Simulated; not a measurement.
# AlSiH$_{7}$O: molecular dynamics (part 1 of 3)

- system: AlSiH$_{7}$O
- method: RHF/6-31G*

It belongs to a series of runs on one base structure; here: dynamics from the highest image of the converged band. Figures and captions count atoms from 1; the log counts them from 0 in places.

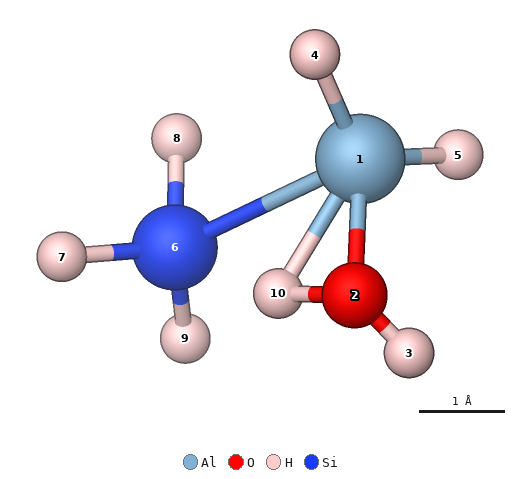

Figure 1. The starting structure (ball-and-stick view, seen at a tilt; atoms are numbered from 1 in the order of the input). Sticks mark near contacts.

## The input
```yaml
crystal:
  periodic: [false, false, false]
  atoms:
    - { symbol: Al, position_ang: [0.154058, 0.11222, 0.097996] }
    - { symbol: O, position_ang: [-0.203986, -0.314507, 1.856003] }
    - { symbol: H, position_ang: [-1.063925, -0.62641, 2.119608] }
    - { symbol: H, position_ang: [1.642024, -0.132808, -0.35235] }
    - { symbol: H, position_ang: [-1.116188, -0.025143, -0.831915] }
    - { symbol: Si, position_ang: [0.082065, 2.686248, 1.08731] }
    - { symbol: H, position_ang: [1.163401, 3.258962, 1.917386] }
    - { symbol: H, position_ang: [0.368139, 3.07232, -0.321851] }
    - { symbol: H, position_ang: [-1.188769, 3.354989, 1.454376] }
    - { symbol: H, position_ang: [-0.151618, 0.909928, 1.752537] }
basis:
  gaussian: { orbitals: "6-31G*" }
hamiltonian:
  xc: hf
md:
  timestep: 0.5
  n_steps: 200
  ensemble: nve
  temperature: 100.0
  initial_velocities: maxwell_boltzmann
  seed: 11585
```

Launch command:
```bash
dft run input.yaml --threads 1 --pin off --max-ram 2048MiB --backend cpu --events-out ev --progress --plain --runs-dir out
```

## Output
```
Engine: dft, aarch64-unknown-linux-gnu
Functional definition: HF
  exchange = exact_x
  correlation = 0
717 factors; integrals over basis functions are off by at most 7.1e-4 eV
mean field evaluation 1: about -16588.0235 eV, gradient 3.1e1 eV
mean field evaluation 2: about -16588.0708 eV, gradient 3.1e1 eV
mean field evaluation 4: about -16590.2859 eV, gradient 2.8e0 eV
mean field evaluation 8: about -16590.3211 eV, gradient 8.3e-2 eV
mean field -16590.32114254 eV, -609.6830566649 hartree, gradient 1.8e-5 eV, S^2 0.000000; 0 other end points of the search recorded, 0 dependent functions left out
the calculation of the forces begins
reference -16590.32114254 eV, -609.6830566649 hartree; 21, 21 occupied and 46, 46 virtual orbitals, 717 factors
md step     0: t =     0.00 fs  T =   100.0 K  F+E_penalty+E_count = -16590.32114254 eV  E_kin = 0.103408 eV  conserved = -16590.21773454 eV  (31 SCF iters)
these checks for a lower state are left out or cut short: starts, cluster_reference, orbital_swaps, neighbouring_geometries, increment
717 factors; integrals over basis functions are off by at most 7.1e-4 eV
mean field evaluation 16: about -16590.3201 eV, gradient 7.7e-4 eV
mean field -16590.32014176 eV, -609.6830198867 hartree, gradient 1.2e-5 eV, S^2 0.000000; 0 other end points of the search recorded, 0 dependent functions left out
the calculation of the forces begins
reference -16590.32014176 eV, -609.6830198867 hartree; 21, 21 occupied and 46, 46 virtual orbitals, 717 factors
md step     1: t =     0.50 fs  T =    99.0 K  F+E_penalty+E_count = -16590.32014176 eV  E_kin = 0.102412 eV  conserved = -16590.21773001 eV  (24 SCF iters)
[... from here on the SCF iterations and repeated set-up lines of each step are left out, up to the last step ...]
md step     2: t =     1.00 fs  T =    96.5 K  F+E_penalty+E_count = -16590.31751123 eV  E_kin = 0.099795 eV  conserved = -16590.21771615 eV  (24 SCF iters)
md step     3: t =     1.50 fs  T =    92.6 K  F+E_penalty+E_count = -16590.31346935 eV  E_kin = 0.095775 eV  conserved = -16590.21769459 eV  (24 SCF iters)
md step     4: t =     2.00 fs  T =    87.7 K  F+E_penalty+E_count = -16590.30835746 eV  E_kin = 0.090690 eV  conserved = -16590.21766737 eV  (24 SCF iters)
md step     5: t =     2.50 fs  T =    82.2 K  F+E_penalty+E_count = -16590.30260725 eV  E_kin = 0.084971 eV  conserved = -16590.21763666 eV  (24 SCF iters)
md step     6: t =     3.00 fs  T =    76.5 K  F+E_penalty+E_count = -16590.29670716 eV  E_kin = 0.079103 eV  conserved = -16590.21760429 eV  (24 SCF iters)
md step     7: t =     3.50 fs  T =    71.2 K  F+E_penalty+E_count = -16590.29117577 eV  E_kin = 0.073605 eV  conserved = -16590.21757074 eV  (24 SCF iters)
md step     8: t =     4.00 fs  T =    66.7 K  F+E_penalty+E_count = -16590.28655107 eV  E_kin = 0.069015 eV  conserved = -16590.21753571 eV  (24 SCF iters)
md step     9: t =     4.50 fs  T =    63.7 K  F+E_penalty+E_count = -16590.28339726 eV  E_kin = 0.065900 eV  conserved = -16590.21749743 eV  (24 SCF iters)
md step    10: t =     5.00 fs  T =    62.7 K  F+E_penalty+E_count = -16590.28233411 eV  E_kin = 0.064881 eV  conserved = -16590.21745267 eV  (24 SCF iters)
md step    11: t =     5.50 fs  T =    64.5 K  F+E_penalty+E_count = -16590.28408936 eV  E_kin = 0.066692 eV  conserved = -16590.21739703 eV  (24 SCF iters)
md step    12: t =     6.00 fs  T =    69.9 K  F+E_penalty+E_count = -16590.28957228 eV  E_kin = 0.072247 eV  conserved = -16590.21732501 eV  (24 SCF iters)
md step    13: t =     6.50 fs  T =    80.0 K  F+E_penalty+E_count = -16590.29996390 eV  E_kin = 0.082732 eV  conserved = -16590.21723150 eV  (24 SCF iters)
md step    14: t =     7.00 fs  T =    96.4 K  F+E_penalty+E_count = -16590.31680714 eV  E_kin = 0.099693 eV  conserved = -16590.21711383 eV  (24 SCF iters)
md step    15: t =     7.50 fs  T =   121.0 K  F+E_penalty+E_count = -16590.34206462 eV  E_kin = 0.125089 eV  conserved = -16590.21697565 eV  (31 SCF iters)
md step    16: t =     8.00 fs  T =   155.9 K  F+E_penalty+E_count = -16590.37808499 eV  E_kin = 0.161251 eV  conserved = -16590.21683396 eV  (29 SCF iters)
md step    17: t =     8.50 fs  T =   203.7 K  F+E_penalty+E_count = -16590.42737940 eV  E_kin = 0.210651 eV  conserved = -16590.21672808 eV  (29 SCF iters)
md step    18: t =     9.00 fs  T =   266.3 K  F+E_penalty+E_count = -16590.49207493 eV  E_kin = 0.275346 eV  conserved = -16590.21672906 eV  (29 SCF iters)
md step    19: t =     9.50 fs  T =   344.2 K  F+E_penalty+E_count = -16590.57290743 eV  E_kin = 0.355963 eV  conserved = -16590.21694442 eV  (29 SCF iters)
md step    20: t =    10.00 fs  T =   435.4 K  F+E_penalty+E_count = -16590.66770421 eV  E_kin = 0.450200 eV  conserved = -16590.21750392 eV  (29 SCF iters)
md step    21: t =    10.50 fs  T =   532.9 K  F+E_penalty+E_count = -16590.76958213 eV  E_kin = 0.551069 eV  conserved = -16590.21851309 eV  (29 SCF iters)
md step    22: t =    11.00 fs  T =   624.3 K  F+E_penalty+E_count = -16590.86558034 eV  E_kin = 0.645620 eV  conserved = -16590.21995999 eV  (29 SCF iters)
md step    23: t =    11.50 fs  T =   691.9 K  F+E_penalty+E_count = -16590.93711067 eV  E_kin = 0.715517 eV  conserved = -16590.22159386 eV  (32 SCF iters)
md step    24: t =    12.00 fs  T =   716.8 K  F+E_penalty+E_count = -16590.96404440 eV  E_kin = 0.741224 eV  conserved = -16590.22282032 eV  (29 SCF iters)
md step    25: t =    12.50 fs  T =   687.6 K  F+E_penalty+E_count = -16590.93375912 eV  E_kin = 0.710989 eV  conserved = -16590.22277050 eV  (29 SCF iters)
md step    26: t =    13.00 fs  T =   612.0 K  F+E_penalty+E_count = -16590.85363813 eV  E_kin = 0.632868 eV  conserved = -16590.22077007 eV  (29 SCF iters)
md step    27: t =    13.50 fs  T =   524.5 K  F+E_penalty+E_count = -16590.75960688 eV  E_kin = 0.542385 eV  conserved = -16590.21722217 eV  (29 SCF iters)
md step    28: t =    14.00 fs  T =   477.9 K  F+E_penalty+E_count = -16590.70824212 eV  E_kin = 0.494146 eV  conserved = -16590.21409601 eV  (29 SCF iters)
md step    29: t =    14.50 fs  T =   515.8 K  F+E_penalty+E_count = -16590.74712034 eV  E_kin = 0.533374 eV  conserved = -16590.21374648 eV  (24 SCF iters)
md step    30: t =    15.00 fs  T =   642.7 K  F+E_penalty+E_count = -16590.88127269 eV  E_kin = 0.664634 eV  conserved = -16590.21663890 eV  (24 SCF iters)
md step    31: t =    15.50 fs  T =   818.1 K  F+E_penalty+E_count = -16591.06683580 eV  E_kin = 0.846017 eV  conserved = -16590.22081886 eV  (29 SCF iters)
md step    32: t =    16.00 fs  T =   981.6 K  F+E_penalty+E_count = -16591.23892365 eV  E_kin = 1.015034 eV  conserved = -16590.22389004 eV  (29 SCF iters)
md step    33: t =    16.50 fs  T =  1085.3 K  F+E_penalty+E_count = -16591.34706284 eV  E_kin = 1.122238 eV  conserved = -16590.22482513 eV  (29 SCF iters)
md step    34: t =    17.00 fs  T =  1110.4 K  F+E_penalty+E_count = -16591.37222829 eV  E_kin = 1.148264 eV  conserved = -16590.22396403 eV  (29 SCF iters)
md step    35: t =    17.50 fs  T =  1065.2 K  F+E_penalty+E_count = -16591.32363176 eV  E_kin = 1.101497 eV  conserved = -16590.22213442 eV  (29 SCF iters)
md step    36: t =    18.00 fs  T =   973.8 K  F+E_penalty+E_count = -16591.22700656 eV  E_kin = 1.006964 eV  conserved = -16590.22004207 eV  (29 SCF iters)
md step    37: t =    18.50 fs  T =   866.0 K  F+E_penalty+E_count = -16591.11366363 eV  E_kin = 0.895536 eV  conserved = -16590.21812738 eV  (29 SCF iters)
md step    38: t =    19.00 fs  T =   770.2 K  F+E_penalty+E_count = -16591.01313495 eV  E_kin = 0.796496 eV  conserved = -16590.21663865 eV  (29 SCF iters)
md step    39: t =    19.50 fs  T =   708.9 K  F+E_penalty+E_count = -16590.94876828 eV  E_kin = 0.733051 eV  conserved = -16590.21571721 eV  (24 SCF iters)
md step    40: t =    20.00 fs  T =   696.0 K  F+E_penalty+E_count = -16590.93516176 eV  E_kin = 0.719730 eV  conserved = -16590.21543134 eV  (24 SCF iters)
md step    41: t =    20.50 fs  T =   736.1 K  F+E_penalty+E_count = -16590.97691611 eV  E_kin = 0.761140 eV  conserved = -16590.21577634 eV  (24 SCF iters)
md step    42: t =    21.00 fs  T =   823.9 K  F+E_penalty+E_count = -16591.06862128 eV  E_kin = 0.851941 eV  conserved = -16590.21668010 eV  (29 SCF iters)
md step    43: t =    21.50 fs  T =   945.7 K  F+E_penalty+E_count = -16591.19597793 eV  E_kin = 0.977958 eV  conserved = -16590.21801999 eV  (29 SCF iters)
md step    44: t =    22.00 fs  T =  1081.3 K  F+E_penalty+E_count = -16591.33781287 eV  E_kin = 1.118178 eV  conserved = -16590.21963467 eV  (29 SCF iters)
md step    45: t =    22.50 fs  T =  1206.4 K  F+E_penalty+E_count = -16591.46883416 eV  E_kin = 1.247528 eV  conserved = -16590.22130627 eV  (29 SCF iters)
md step    46: t =    23.00 fs  T =  1296.5 K  F+E_penalty+E_count = -16591.56338652 eV  E_kin = 1.340678 eV  conserved = -16590.22270900 eV  (32 SCF iters)
md step    47: t =    23.50 fs  T =  1332.1 K  F+E_penalty+E_count = -16591.60088111 eV  E_kin = 1.377516 eV  conserved = -16590.22336530 eV  (29 SCF iters)
md step    48: t =    24.00 fs  T =  1306.0 K  F+E_penalty+E_count = -16591.57325153 eV  E_kin = 1.350517 eV  conserved = -16590.22273430 eV  (29 SCF iters)
md step    49: t =    24.50 fs  T =  1230.2 K  F+E_penalty+E_count = -16591.49272120 eV  E_kin = 1.272154 eV  conserved = -16590.22056743 eV  (29 SCF iters)
md step    50: t =    25.00 fs  T =  1138.2 K  F+E_penalty+E_count = -16591.39443929 eV  E_kin = 1.176996 eV  conserved = -16590.21744281 eV  (29 SCF iters)
md step    51: t =    25.50 fs  T =  1075.2 K  F+E_penalty+E_count = -16591.32673219 eV  E_kin = 1.111854 eV  conserved = -16590.21487782 eV  (29 SCF iters)
md step    52: t =    26.00 fs  T =  1077.3 K  F+E_penalty+E_count = -16591.32840603 eV  E_kin = 1.114002 eV  conserved = -16590.21440423 eV  (23 SCF iters)
md step    53: t =    26.50 fs  T =  1151.2 K  F+E_penalty+E_count = -16591.40668705 eV  E_kin = 1.190465 eV  conserved = -16590.21622167 eV  (29 SCF iters)
md step    54: t =    27.00 fs  T =  1271.9 K  F+E_penalty+E_count = -16591.53422903 eV  E_kin = 1.315198 eV  conserved = -16590.21903068 eV  (28 SCF iters)
md step    55: t =    27.50 fs  T =  1398.6 K  F+E_penalty+E_count = -16591.66749164 eV  E_kin = 1.446233 eV  conserved = -16590.22125829 eV  (29 SCF iters)
md step    56: t =    28.00 fs  T =  1496.7 K  F+E_penalty+E_count = -16591.76988330 eV  E_kin = 1.547724 eV  conserved = -16590.22215932 eV  (29 SCF iters)
md step    57: t =    28.50 fs  T =  1549.2 K  F+E_penalty+E_count = -16591.82384789 eV  E_kin = 1.601967 eV  conserved = -16590.22188053 eV  (29 SCF iters)
md step    58: t =    29.00 fs  T =  1556.0 K  F+E_penalty+E_count = -16591.82993928 eV  E_kin = 1.608994 eV  conserved = -16590.22094494 eV  (29 SCF iters)
md step    59: t =    29.50 fs  T =  1527.8 K  F+E_penalty+E_count = -16591.79966271 eV  E_kin = 1.579831 eV  conserved = -16590.21983154 eV  (28 SCF iters)
md step    60: t =    30.00 fs  T =  1479.1 K  F+E_penalty+E_count = -16591.74833695 eV  E_kin = 1.529511 eV  conserved = -16590.21882577 eV  (29 SCF iters)
md step    61: t =    30.50 fs  T =  1423.9 K  F+E_penalty+E_count = -16591.69051996 eV  E_kin = 1.472477 eV  conserved = -16590.21804265 eV  (29 SCF iters)
md step    62: t =    31.00 fs  T =  1373.6 K  F+E_penalty+E_count = -16591.63794886 eV  E_kin = 1.420456 eV  conserved = -16590.21749334 eV  (29 SCF iters)
md step    63: t =    31.50 fs  T =  1336.4 K  F+E_penalty+E_count = -16591.59909803 eV  E_kin = 1.381954 eV  conserved = -16590.21714371 eV  (23 SCF iters)
md step    64: t =    32.00 fs  T =  1317.6 K  F+E_penalty+E_count = -16591.57949956 eV  E_kin = 1.362548 eV  conserved = -16590.21695134 eV  (23 SCF iters)
md step    65: t =    32.50 fs  T =  1320.4 K  F+E_penalty+E_count = -16591.58226727 eV  E_kin = 1.365384 eV  conserved = -16590.21688334 eV  (23 SCF iters)
md step    66: t =    33.00 fs  T =  1345.7 K  F+E_penalty+E_count = -16591.60853016 eV  E_kin = 1.391607 eV  conserved = -16590.21692355 eV  (23 SCF iters)
md step    67: t =    33.50 fs  T =  1393.1 K  F+E_penalty+E_count = -16591.65765018 eV  E_kin = 1.440576 eV  conserved = -16590.21707409 eV  (22 SCF iters)
md step    68: t =    34.00 fs  T =  1460.1 K  F+E_penalty+E_count = -16591.72719427 eV  E_kin = 1.509841 eV  conserved = -16590.21735348 eV  (23 SCF iters)
md step    69: t =    34.50 fs  T =  1542.3 K  F+E_penalty+E_count = -16591.81268762 eV  E_kin = 1.594896 eV  conserved = -16590.21779207 eV  (23 SCF iters)
md step    70: t =    35.00 fs  T =  1633.1 K  F+E_penalty+E_count = -16591.90722673 eV  E_kin = 1.688804 eV  conserved = -16590.21842254 eV  (32 SCF iters)
md step    71: t =    35.50 fs  T =  1723.1 K  F+E_penalty+E_count = -16592.00111421 eV  E_kin = 1.781854 eV  conserved = -16590.21926046 eV  (29 SCF iters)
md step    72: t =    36.00 fs  T =  1800.2 K  F+E_penalty+E_count = -16592.08182752 eV  E_kin = 1.861559 eV  conserved = -16590.22026816 eV  (29 SCF iters)
md step    73: t =    36.50 fs  T =  1850.5 K  F+E_penalty+E_count = -16592.13486279 eV  E_kin = 1.913561 eV  conserved = -16590.22130223 eV  (29 SCF iters)
md step    74: t =    37.00 fs  T =  1860.7 K  F+E_penalty+E_count = -16592.14620857 eV  E_kin = 1.924147 eV  conserved = -16590.22206183 eV  (29 SCF iters)
md step    75: t =    37.50 fs  T =  1822.9 K  F+E_penalty+E_count = -16592.10709561 eV  E_kin = 1.884999 eV  conserved = -16590.22209694 eV  (29 SCF iters)
md step    76: t =    38.00 fs  T =  1740.3 K  F+E_penalty+E_count = -16592.02062922 eV  E_kin = 1.799643 eV  conserved = -16590.22098623 eV  (29 SCF iters)
md step    77: t =    38.50 fs  T =  1633.0 K  F+E_penalty+E_count = -16591.90740542 eV  E_kin = 1.688673 eV  conserved = -16590.21873240 eV  (29 SCF iters)
md step    78: t =    39.00 fs  T =  1535.9 K  F+E_penalty+E_count = -16591.80434874 eV  E_kin = 1.588210 eV  conserved = -16590.21613905 eV  (23 SCF iters)
md step    79: t =    39.50 fs  T =  1486.7 K  F+E_penalty+E_count = -16591.75195435 eV  E_kin = 1.537358 eV  conserved = -16590.21459595 eV  (23 SCF iters)
md step    80: t =    40.00 fs  T =  1507.3 K  F+E_penalty+E_count = -16591.77378663 eV  E_kin = 1.558713 eV  conserved = -16590.21507331 eV  (23 SCF iters)
md step    81: t =    40.50 fs  T =  1591.1 K  F+E_penalty+E_count = -16591.86257377 eV  E_kin = 1.645336 eV  conserved = -16590.21723756 eV  (23 SCF iters)
md step    82: t =    41.00 fs  T =  1707.0 K  F+E_penalty+E_count = -16591.98496406 eV  E_kin = 1.765196 eV  conserved = -16590.21976761 eV  (29 SCF iters)
md step    83: t =    41.50 fs  T =  1817.2 K  F+E_penalty+E_count = -16592.10064973 eV  E_kin = 1.879180 eV  conserved = -16590.22146990 eV  (29 SCF iters)
md step    84: t =    42.00 fs  T =  1893.9 K  F+E_penalty+E_count = -16592.18039615 eV  E_kin = 1.958442 eV  conserved = -16590.22195382 eV  (29 SCF iters)
md step    85: t =    42.50 fs  T =  1925.8 K  F+E_penalty+E_count = -16592.21291499 eV  E_kin = 1.991427 eV  conserved = -16590.22148786 eV  (29 SCF iters)
md step    86: t =    43.00 fs  T =  1916.0 K  F+E_penalty+E_count = -16592.20182821 eV  E_kin = 1.981276 eV  conserved = -16590.22055202 eV  (29 SCF iters)
md step    87: t =    43.50 fs  T =  1875.4 K  F+E_penalty+E_count = -16592.15889698 eV  E_kin = 1.939362 eV  conserved = -16590.21953507 eV  (29 SCF iters)
md step    88: t =    44.00 fs  T =  1817.5 K  F+E_penalty+E_count = -16592.09811704 eV  E_kin = 1.879464 eV  conserved = -16590.21865347 eV  (29 SCF iters)
md step    89: t =    44.50 fs  T =  1754.4 K  F+E_penalty+E_count = -16592.03219881 eV  E_kin = 1.814216 eV  conserved = -16590.21798312 eV  (29 SCF iters)
```

The run behind this (10 atoms in its input) took 2.6 min (wall time) on one thread of Arm Neoverse V2, with a peak memory of 0.11 GiB. The host was shared, so the time is rough. The program was a development build.
